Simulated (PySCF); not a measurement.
**NMR shielding calculation of C7H5N**

C7H5N (3-ethynylpyridine), computed with GIAO PW91/pcSseg-1 NMR shielding, non-relativistic, gas phase (PySCF 2.14.0).

The geometry comes from this level: GFN2-xTB. It belongs to a series of runs on one base structure; here: PW91/pcSseg-1; grid level 4. Figures and captions count atoms from 1; the log counts them from 0 in places.

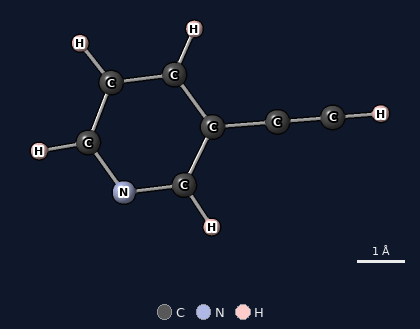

Figure 1. The input geometry (ball-and-stick view, seen on its broad side). Bond lengths as drawn: C–C 1.20 to 1.41 Å, C–H 1.05 to 1.08 Å and C–N 1.32 Å.

### Input
```
{"job": {"kind": "nmr", "xc": "PW91", "basis": "pcSseg-1", "pop": false, "grid": 4}, "charge": 0, "multiplicity": 1}
C      3.165468     0.407324     0.110291
C      1.982168     0.209858     0.063071
C      0.588889    -0.020664     0.004411
C     -0.327393     1.016555     0.185851
C     -1.678088     0.728623     0.116233
C     -2.064745    -0.580993    -0.132327
N     -1.204452    -1.570459    -0.308213
C      0.083340    -1.301171    -0.242913
H      4.199841     0.577712     0.150723
H      0.023180     2.021179     0.375385
H     -2.417041     1.503437     0.250163
H     -3.109701    -0.853899    -0.195513
H      0.754145    -2.137016    -0.394889
```

The first line tells a small driver script what to run in PySCF; the rest is the geometry in Å.

Hardware: 1 CPU thread, shared host.

Run as:
```bash
OMP_NUM_THREADS=1 python <driver script> task.json out
```

### Log
```
coarse grid: 11768 points
cycle   1  E = -324.1290184693  dE =  1.231e+00  |g| = 5.163e-01  |ddm| = 3.865e+00
cycle   2  E = -324.0901438319  dE =  3.887e-02  |g| = 6.538e-01  |ddm| = 1.604e+00
cycle   3  E = -324.1937331868  dE = -1.036e-01  |g| = 1.892e-01  |ddm| = 9.812e-01
cycle   4  E = -324.2006499454  dE = -6.917e-03  |g| = 6.884e-02  |ddm| = 2.113e-01
cycle   5  E = -324.2015403778  dE = -8.904e-04  |g| = 3.750e-02  |ddm| = 1.008e-01
cycle   6  E = -324.2018824607  dE = -3.421e-04  |g| = 6.029e-03  |ddm| = 3.135e-02
cycle   7  E = -324.2018836262  dE = -1.166e-06  |g| = 5.405e-03  |ddm| = 1.284e-02
cycle   8  E = -324.2018921699  dE = -8.544e-06  |g| = 4.197e-04  |ddm| = 5.655e-03
final grid: 306672 points
cycle   9  E = -324.2708237810  dE = -4.162e-05  |g| = 8.204e-03  |ddm| = 8.278e-02
cycle  10  E = -324.2708012413  dE =  2.254e-05  |g| = 1.238e-02  |ddm| = 2.721e-02
cycle  11  E = -324.2708371288  dE = -3.589e-05  |g| = 4.295e-03  |ddm| = 1.795e-02
cycle  12  E = -324.2708418512  dE = -4.722e-06  |g| = 8.481e-04  |ddm| = 4.261e-03
cycle  13  E = -324.2708419836  dE = -1.324e-07  |g| = 4.284e-04  |ddm| = 1.053e-03
cycle  14  E = -324.2708420237  dE = -4.010e-08  |g| = 1.393e-04  |ddm| = 5.686e-04
cycle  15  E = -324.2708420288  dE = -5.027e-09  |g| = 3.054e-05  |ddm| = 1.655e-04
cycle  16  E = -324.2708420290  dE = -2.111e-10  |g| = 1.203e-05  |ddm| = 4.161e-05
```

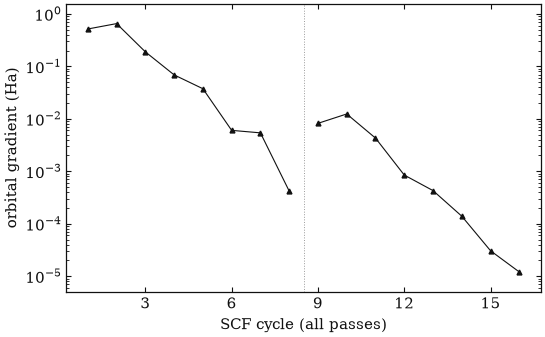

Figure 2. Convergence of the self-consistent field: orbital gradient against the SCF cycle. The dotted line marks the change from a coarse to the final integration grid. The first 8 cycles use a coarse grid, the final grid takes over at cycle 9, and the field converges after 16 cycles in all.

```
converged SCF energy = -324.2708420290

GIAO shielding tensors (ppm)
atom      isotropic    diamagn.    paramagn.     s11        s22        s33       span
  0 C       92.443     257.149    -164.706     34.271     42.816    200.240    165.969
  1 C       93.135     245.953    -152.819     -9.985      1.638    287.750    297.735
  2 C       59.989     263.338    -203.349    -39.145     52.711    166.401    205.546
  3 C       38.008     247.654    -209.647    -69.899     18.129    165.793    235.693
  4 C       55.349     255.693    -200.344    -56.430     49.537    172.941    229.370
  5 C       29.681     250.207    -220.526    -71.884     21.479    139.447    211.330
  6 N      -91.973     329.617    -421.590   -406.089   -170.884    301.053    707.141
  7 C       23.418     245.676    -222.258    -79.735     19.395    130.594    210.329
  8 H       28.744      34.518      -5.775     24.805     25.537     35.889     11.084
  9 H       23.783      31.534      -7.751     20.754     22.353     28.241      7.486
 10 H       24.417      30.373      -5.956     22.109     23.413     27.729      5.620
 11 H       22.838      28.537      -5.699     19.219     22.647     26.648      7.429
 12 H       22.611      30.150      -7.539     18.685     21.206     27.943      9.259
```

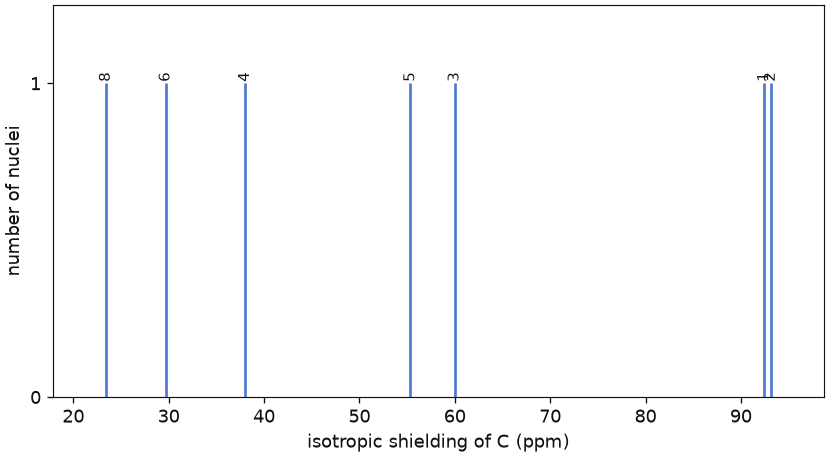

Figure 3. Isotropic shieldings of the carbon nuclei in this fixed geometry, labelled by atom number; shielding grows to the right, so chemical shift grows to the left. The least shielded is C8 (23.4 ppm), the most shielded C2 (93.1 ppm).

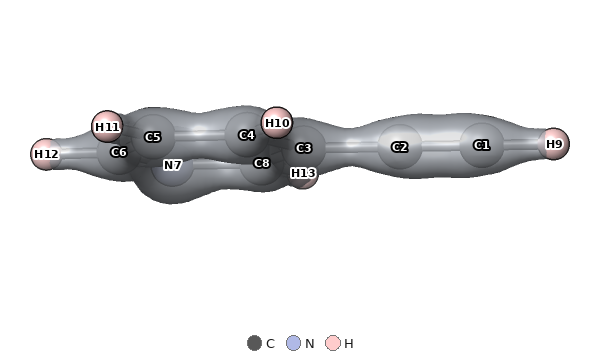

Figure 4. Isosurface of the total electron density at 1.5 e/Å³ (grey), seen from the side. At this value the surface is in one piece. On the grid the lowest density along these lines, outside the cores, is 2.7 e/Å³ (C–C, 1.20 Å), 2.4 e/Å³ (C–N, 1.32 Å), 2 e/Å³ (C–H, 1.05 Å) and 2.1 e/Å³ (C–C, 1.38 Å).

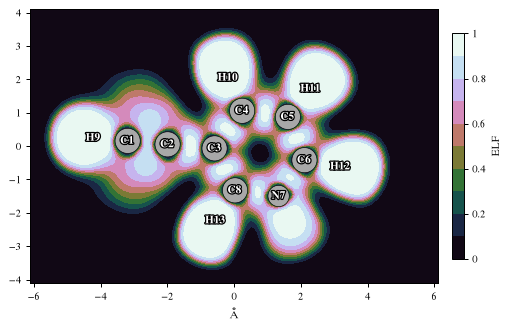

Figure 5. Electron localisation function on the molecular plane. Grey discs, where drawn, cover atomic cores. Atoms in the plane: C, N and H. C–C (1.20 Å): the ELF peaks at about 0.90 between the atoms (a multiple bond by its length, whose ELF region spreads away from the axis). C–N (1.32 Å): the ELF peaks at about 0.95 between the atoms, which marks a covalent bond. C–H (1.05 Å): the ELF climbs to about 1 towards the hydrogen, as it does in any bond to H (a covalent bond by its length).

### Key numbers

- outcome: converged
- total energy: −324.270842 hartree
- HOMO: −6.03 eV
- LUMO: −2.30 eV
- dipole moment: 1.96 D
- isotropic shielding, C: 23.4 to 93.1 ppm
- isotropic shielding, N: −92.0 ppm
- isotropic shielding, H: 22.6 to 28.7 ppm
- wall time: 44 s
- peak memory: 0.71 GiB

Settings chosen away from the usual ones: PW91/pcSseg-1; grid level 4.

Hardware: one thread of Intel Xeon Platinum 8488C. The machine was shared with other jobs.
